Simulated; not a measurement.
# States layer by layer in Y/Pt(110)

The density of states of Y/Pt(110), projected onto the atoms of each layer (PBE, 4 × 6 k-points in the plane). Symbols along the top name the layers, the dashed line is the Fermi level. The brightest or darkest 1 % of values share one colour.

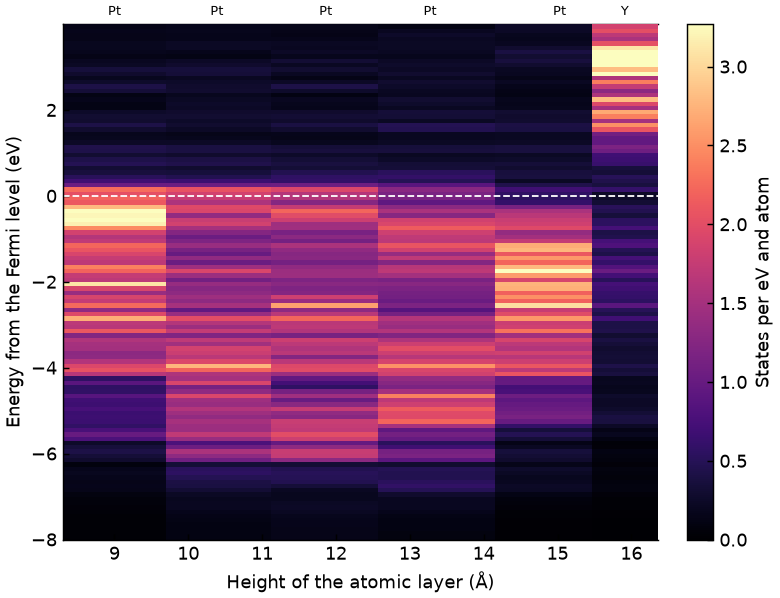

Within 1 eV of the Fermi level the Pt layer at 9.0 Å has the most states, 1.76 per eV and atom, and the Y layer at 15.9 Å the fewest, 0.47. There is one Y atom to 21.7 Å² of surface. Y sits on the upper face alone. The lower face is bare. Spin–orbit coupling is left out.

Unless a measurement is named, the values are calculated.

Measured cost: 13 min on 8 threads of Arm Neoverse V1, shared host (relaxation of atoms and DOS, PBE, YPt10, 22 atoms, k-mesh 4×6×1, cutoff 420 eV).
